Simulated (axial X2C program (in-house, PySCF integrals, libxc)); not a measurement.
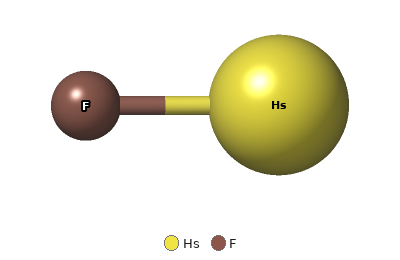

**Figure 1.** The molecule at the reference distance of 2.035 Å.

Run report: HsF, relativistic diatomic calculation

- system: HsF. The reference is closed-shell HsF⁻; the roots are the vertical energies to take an electron from it, which leaves states of HsF. The distance is the PBE0 minimum at charge −1.
- method: EOM-IP-CCSD, two-component X2C with atomic mean-field Coulomb and Gaunt terms, Hs dyall-acv3z, F dyall-av3z (cores contracted) (axial X2C program (in-house, PySCF integrals, libxc))

## Input file
```
{"zs": [108, 9], "q": 0, "bas": ["dyall-acv3z", "dyall-av3z"], "r0": 1.98, "eom": "ip", "rq": -1, "thr": -2.0, "nmax": 95, "grid": [1, 0.96, 1.045, 0.92, 1.09, 1.15]}
```

The line is the task of a batch: nuclear charges, charge, bases, a first guess of the distance and further settings. This report covers the levels named above. The log is that of the reference distance 2.035 Å.

Hardware: 1 thread of Arm Neoverse V2, 24 GiB of memory available, shared host.

Launched within a batch (the task file carries these settings):
```bash
python <driver script> task.json out
```

## Output
```
two-component X2C + atomic mean field  HF
basis functions 284  fitting functions 1264  grid points 5078
iter        total energy     max residual
   1     -42854.385746485     5.80e+01
   2     -42856.700157915     5.66e+01
   3     -42858.703219189     5.36e+01
   4     -42860.714216433     3.87e+01
   5     -42862.236751966     8.05e+00
   6     -42862.354182483     1.57e+00
   7     -42862.388688528     1.23e+00
   8     -42862.399053080     7.51e-01
   9     -42862.404994280     1.57e-01
  10     -42862.407341654     1.60e-01
  11     -42862.408313141     2.88e-02
  12     -42862.408623966     3.86e-02
  13     -42862.408831097     1.98e-02
  14     -42862.409001278     7.89e-03
  15     -42862.409069169     6.83e-03
  16     -42862.409093356     3.31e-03
  17     -42862.409102777     2.11e-03
  18     -42862.409107124     8.70e-04
  19     -42862.409108679     2.14e-03
  20     -42862.409109358     4.03e-04
  21     -42862.409109694     1.04e-03
  22     -42862.409109827     1.85e-04
  23     -42862.409109881     1.46e-04
  24     -42862.409109911     1.93e-04
  25     -42862.409109923     1.10e-04
  26     -42862.409109929     4.48e-05
  27     -42862.409109931     5.73e-05
  28     -42862.409109933     1.96e-05
  29     -42862.409109933     1.48e-05
  30     -42862.409109934     7.02e-06
  31     -42862.409109934     1.16e-05
  32     -42862.409109934     5.50e-06
  33     -42862.409109934     3.21e-06
  34     -42862.409109934     5.39e-06
  35     -42862.409109934     1.64e-06
converged
one-electron -58234.35549211  Coulomb 15838.88545699  exact exchange -665.11049549  xc functional 0.00000000  nuclear repulsion 252.75687912  atomic mean-field constant -54.58545845
correlated 16  virtual 346  natural virtual 88  E(MP2) -0.524747210  MP2 remainder -0.068076598
iter   CCSD correlation   residual
   1     -0.442010545   1.78e-01
   2     -0.455936324   9.58e-02
   3     -0.462617123   5.37e-02
   4     -0.463003163   2.43e-02
   5     -0.463332223   1.36e-02
   6     -0.463522393   6.62e-03
   7     -0.463577124   3.68e-03
   8     -0.463606809   1.54e-03
   9     -0.463607115   7.50e-04
  10     -0.463610178   3.91e-04
  11     -0.463606549   2.15e-04
  12     -0.463605468   1.25e-04
  13     -0.463603900   7.35e-05
  14     -0.463603766   4.24e-05
  15     -0.463603588   2.36e-05
  16     -0.463603623   1.43e-05
  17     -0.463603534   8.39e-06
  18     -0.463603440   5.09e-06
  19     -0.463603326   3.14e-06
  20     -0.463603321   1.70e-06
(T) -0.021090782920995973  T1 0.0380  D1 0.0771  max T2 0.080
EOM-IP-CCSD roots
2*Omega      energy/Eh   energy/eV  one-particle weight
    1       0.10172862      2.7682      0.926
    1       0.14590367      3.9702      0.884
    1       0.21646935      5.8904      0.020
    1       0.23454202      6.3822      0.012
    3       0.12024930      3.2722      0.875
    3       0.18024945      4.9048      0.001
    3       0.20764190      5.6502      0.039
    5       0.05509201      1.4991      0.911
```

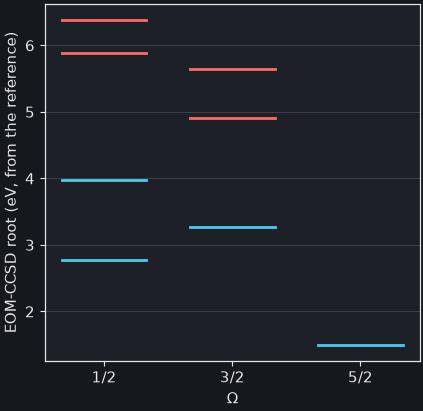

**Figure 2.** EOM-CCSD roots by Ω at 2.04 Å; roots whose one-particle weight is under 0.8 have the second colour. The lowest has Ω = 5/2 and lies at 1.499 eV, with one-particle weight 0.91. 4 of the 8 roots are less well described at this level.

## Results in brief

- outcome: converged
- HF energy of the reference HsF⁻: −42862.40911 hartree
- MP2 energy of the reference HsF⁻: −42862.93386 hartree
- CCSD energy of the reference HsF⁻ (with the MP2 share of the virtual spinors left out of the coupled-cluster step): −42862.94079 hartree
- CCSD(T) energy of the reference HsF⁻: −42862.96188 hartree
- T1 diagnostic (spinor form; for a closed shell √2 times the usual value): 0.038
- wall time: 16 s
- peak memory: 1.1 GiB
